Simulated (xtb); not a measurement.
Energy and gradient calculation, with input and output: C3H7NSi

C3H7NSi, computed with GFN1-xTB (xtb 6.7.1).

The geometry comes from this level: GFN2-xTB.

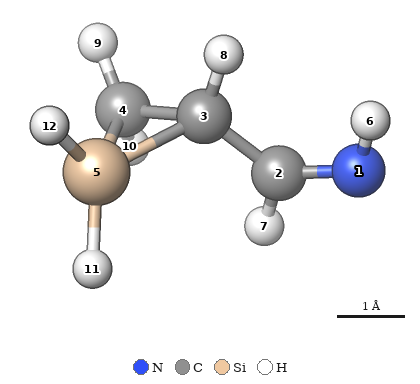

Fig. 1: The structure (ball-and-stick view, seen at an oblique angle; atoms are numbered from 1 in the order of the input).

### The input (coord)
```
$coord
     -0.809842130708      2.791654609387      3.830285882004  n
      0.085321134527      2.016980281858      1.757275220551  c
     -0.874508558693      0.038191364979      0.114592992197  c
     -0.053403660282     -0.027571104158     -2.669710582565  c
      1.349245555722     -2.680519815998     -0.795518006684  si
     -2.442036379070      1.910418625690      4.360146190088  h
      1.830445416096      2.919059944709      1.148764511160  h
     -2.829335748312     -0.469143407700      0.479688079475  h
     -1.553959586802     -0.369025717617     -4.014137336669  h
      1.129319229338      1.535912702312     -3.251972996085  h
      3.958673874911     -2.497953375098      0.016024877537  h
      0.210080853275     -5.168004108365     -0.975457728271  h
$end
```

Launched with:
```bash
xtb coord --gfn1 --grad | tee run.log
```

### Log
```
* xtb version 6.7.1
   ID    Z sym.   atoms
    1    7 n      1
    2    6 c      2-4
    3   14 si     5
    4    1 h      6-12

           -------------------------------------------------
          |                Calculation Setup                |
           -------------------------------------------------

          program call               : xtb coord --gfn1 --grad
          coordinate file            : coord
          omp threads                :                     1

########################################################################
[WARNING] Please study the warnings concerning your input carefully
-1- prog_main_parseArguments: The use of '--gfn1' is discouraged, please use '--gfn 1' next time
########################################################################

           -------------------------------------------------
          |                 G F N 1 - x T B                 |
           -------------------------------------------------

      * Hamiltonian:
        H0-scaling (s, p, d)           1.850000    2.250000    2.000000
        zeta-weighting                 0.000000
      * Dispersion:
        s8                             2.400000
        a1                             0.630000
        a2                             5.000000
        s9                             0.000000
      * Repulsion:
        kExp                           1.500000
        rExp                           1.000000
      * Coulomb:
        alpha                          2.000000
        third order                    atomic
        anisotropic                    false
      * Halogen bond correction:
        rad-scale                      1.300000
        damping                        0.440000

          ...................................................
          :                      SETUP                      :
          :.................................................:
          :  # basis functions                  40          :
          :  # atomic orbitals                  39          :
          :  # shells                           25          :
          :  # electrons                        28          :
          :  # halogen bonds                     0          :
          :  max. iterations                   250          :
          :  Hamiltonian                  GFN1-xTB          :
          :  restarted?                      false          :
          :  GBSA solvation                  false          :
          :  PC potential                    false          :
          :  electronic temp.          300.0000000     K    :
          :  accuracy                    1.0000000          :
          :  -> integral cutoff          0.2500000E+02      :
          :  -> integral neglect         0.1000000E-07      :
          :  -> SCF convergence          0.1000000E-05 Eh   :
          :  -> wf. convergence          0.2000000E-04 e    :
          :  Broyden damping             0.4000000          :
          :  net charge                          0          :
          :  unpaired electrons                  0          :
          ...................................................

 iter      E             dE          RMSdq      gap      omega  full diag
   1    -15.2557704 -0.152558E+02  0.794E+00    3.75       0.0  T
   2    -15.2757746 -0.200042E-01  0.479E+00    3.66       1.0  T
   3    -15.2740204  0.175422E-02  0.682E-01    3.62       1.0  T
   4    -15.2773351 -0.331463E-02  0.176E-01    3.66       1.0  T
   5    -15.2775401 -0.205062E-03  0.296E-02    3.64       1.0  T
   6    -15.2775466 -0.653262E-05  0.657E-03    3.65       4.4  T
   7    -15.2775467 -0.579992E-07  0.277E-03    3.65      10.4  T
   8    -15.2775468 -0.591852E-07  0.240E-04    3.65     120.1  T
   9    -15.2775468 -0.253017E-09  0.836E-05    3.65     345.2  T
  10    -15.2775468 -0.559428E-10  0.114E-05    3.65    2528.3  T

   *** convergence criteria satisfied after 10 iterations ***

         #    Occupation            Energy/Eh            Energy/eV
      -------------------------------------------------------------
         1        2.0000           -0.7276086             -19.7992
       ...           ...                  ...                  ...
         8        2.0000           -0.5050181             -13.7422
         9        2.0000           -0.4947458             -13.4627
        10        2.0000           -0.4923324             -13.3970
        11        2.0000           -0.4780007             -13.0071
        12        2.0000           -0.4427030             -12.0466
        13        2.0000           -0.4060090             -11.0481
        14        2.0000           -0.3879072             -10.5555 (HOMO)
        15                         -0.2538190              -6.9068 (LUMO)
        16                         -0.2229411              -6.0665
        17                         -0.2041948              -5.5564
        18                         -0.1799169              -4.8958
        19                         -0.1459368              -3.9711
       ...                                ...                  ...
        39                          1.4360654              39.0773
      -------------------------------------------------------------
                  HL-Gap            0.1340882 Eh            3.6487 eV
             Fermi-level           -0.3208631 Eh           -8.7311 eV

 SCC (total)                   0 d,  0 h,  0 min,  0.006 sec
 SCC setup                      ...        0 min,  0.000 sec (  0.999%)
 Dispersion                     ...        0 min,  0.000 sec (  0.584%)
 classical contributions        ...        0 min,  0.000 sec (  0.231%)
 integral evaluation            ...        0 min,  0.001 sec ( 23.384%)
 iterations                     ...        0 min,  0.002 sec ( 30.330%)
 molecular gradient             ...        0 min,  0.003 sec ( 43.337%)
 printout                       ...        0 min,  0.000 sec (  1.002%)

         :::::::::::::::::::::::::::::::::::::::::::::::::::::
         ::                     SUMMARY                     ::
         :::::::::::::::::::::::::::::::::::::::::::::::::::::
         :: total energy             -15.077332208669 Eh    ::
         :: gradient norm              0.052197050145 Eh/a0 ::
         :: HOMO-LUMO gap              3.648724730057 eV    ::
         ::.................................................::
         :: SCC energy               -15.277546766786 Eh    ::
         :: -> electrostatic           0.024382180525 Eh    ::
         :: repulsion energy           0.204454863622 Eh    ::
         :: dispersion energy         -0.004240305504 Eh    ::
         :: halogen bond corr.         0.000000000000 Eh    ::
         :: add. restraining           0.000000000000 Eh    ::
         :: total charge               0.000000000000 e     ::
         :::::::::::::::::::::::::::::::::::::::::::::::::::::

           -------------------------------------------------
          |                Property Printout                |
           -------------------------------------------------

    * Orbital Energies and Occupations

         #    Occupation            Energy/Eh            Energy/eV
      -------------------------------------------------------------
         1        2.0000           -0.7276086             -19.7992
         2        2.0000           -0.6718852             -18.2829
         3        2.0000           -0.6180796             -16.8188
         4        2.0000           -0.6075732             -16.5329
         5        2.0000           -0.5944001             -16.1744
         6        2.0000           -0.5488823             -14.9358
         7        2.0000           -0.5293267             -14.4037
         8        2.0000           -0.5050181             -13.7422
         9        2.0000           -0.4947458             -13.4627
        10        2.0000           -0.4923324             -13.3970
        11        2.0000           -0.4780007             -13.0071
        12        2.0000           -0.4427030             -12.0466
        13        2.0000           -0.4060090             -11.0481
        14        2.0000           -0.3879072             -10.5555 (HOMO)
        15                         -0.2538190              -6.9068 (LUMO)
        16                         -0.2229411              -6.0665
        17                         -0.2041948              -5.5564
        18                         -0.1799169              -4.8958
        19                         -0.1459368              -3.9711
        20                         -0.1248613              -3.3976
        21                         -0.1004626              -2.7337
        22                         -0.0925588              -2.5187
        23                         -0.0763824              -2.0785
        24                         -0.0650525              -1.7702
        25                         -0.0495822              -1.3492
       ...                                ...                  ...
        39                          1.4360654              39.0773
      -------------------------------------------------------------
                  HL-Gap            0.1340882 Eh            3.6487 eV
             Fermi-level           -0.3208631 Eh           -8.7311 eV

  Mulliken/CM5 charges         n(s)   n(p)   n(d)
     1n    -0.45228 -0.74584   1.533  3.920  0.000
     2c     0.17933  0.21365   1.025  2.796  0.000
     3c    -0.11835 -0.14131   1.037  3.082  0.000
     4c    -0.14660 -0.21282   1.009  3.138  0.000
     5si    0.26381  0.00307   1.316  1.883  0.537
     6h     0.18502  0.37115   0.815  0.000  0.000
     7h     0.00975  0.07935   0.990  0.000  0.000
     8h     0.04596  0.10860   0.954  0.000  0.000
     9h     0.05131  0.10823   0.949  0.000  0.000
    10h     0.05181  0.10965   0.948  0.000  0.000
    11h    -0.03312  0.05516   1.033  0.000  0.000
    12h    -0.03663  0.05110   1.037  0.000  0.000

Wiberg/Mayer (AO) data.
largest (>0.10) Wiberg bond orders for each atom

 ---------------------------------------------------------------------------
     #   Z sym  total        # sym  WBO       # sym  WBO       # sym  WBO
 ---------------------------------------------------------------------------
     1   7 n    3.009 --     2 c    1.850     6 h    0.960
     2   6 c    3.973 --     1 n    1.850     3 c    1.071     7 h    0.963
     3   6 c    3.955 --     2 c    1.071     5 si   0.946     8 h    0.935
                             4 c    0.889
     4   6 c    3.946 --     5 si   1.088     9 h    0.944    10 h    0.942
                             3 c    0.889
     5  14 si   4.132 --     4 c    1.088     3 c    0.946    11 h    0.915
                            12 h    0.915
     6   1 h    0.983 --     1 n    0.960
     7   1 h    1.014 --     2 c    0.963
     8   1 h    1.002 --     3 c    0.935
     9   1 h    1.002 --     4 c    0.944
    10   1 h    1.001 --     4 c    0.942
    11   1 h    0.996 --     5 si   0.915
    12   1 h    0.997 --     5 si   0.915
 ---------------------------------------------------------------------------

Topologies differ in total number of bonds
Writing topology from bond orders to xtbtopo.mol

 dipole moment from electron density (au)
     X       Y       Z
   0.0097  -1.3952  -0.9345  total (Debye):    4.268

           -------------------------------------------------
          | TOTAL ENERGY              -15.077332208669 Eh   |
          | GRADIENT NORM               0.052197050145 Eh/α |
          | HOMO-LUMO GAP               3.648724730057 eV   |
           -------------------------------------------------

------------------------------------------------------------------------
------------------------------------------------------------------------
 total:
 *  cpu-time:     0 d,  0 h,  0 min,  0.010 sec
 * ratio c/w:     0.999 speedup
 SCF:
 *  cpu-time:     0 d,  0 h,  0 min,  0.006 sec
 * ratio c/w:     0.999 speedup
```

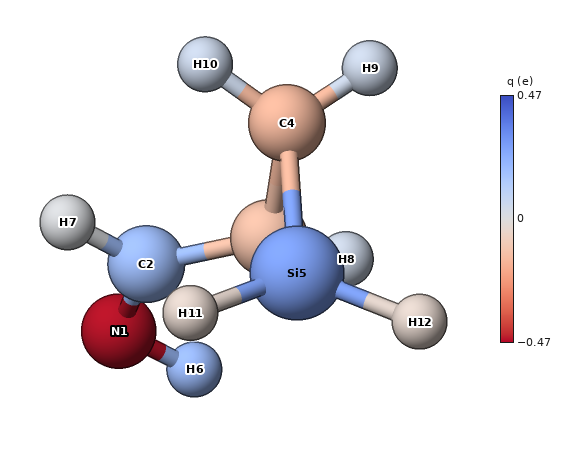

Fig. 2: Mulliken charges, as the colour of each atom (ball-and-stick view, seen at a tilt; atoms are numbered from 1 in the order of the input). By element: N −0.45, C −0.15 to +0.18, Si +0.26 and H −0.04 to +0.19 e.

### Key numbers

| quantity | value |
| --- | --- |
| outcome | converged |
| electrons treated | 28 |
| total energy | −15.077332 hartree |
| dispersion energy | −0.004240 hartree |
| basis functions | 40 |
| largest force | 1.637 eV/Å |
| HOMO | −10.56 eV |
| LUMO | −6.91 eV |
| dipole moment | 4.27 D |
| hardware | 1 thread of AMD EPYC (Zen 5), 64 GiB of memory available, shared host |
| peak memory | 0.073 GiB |
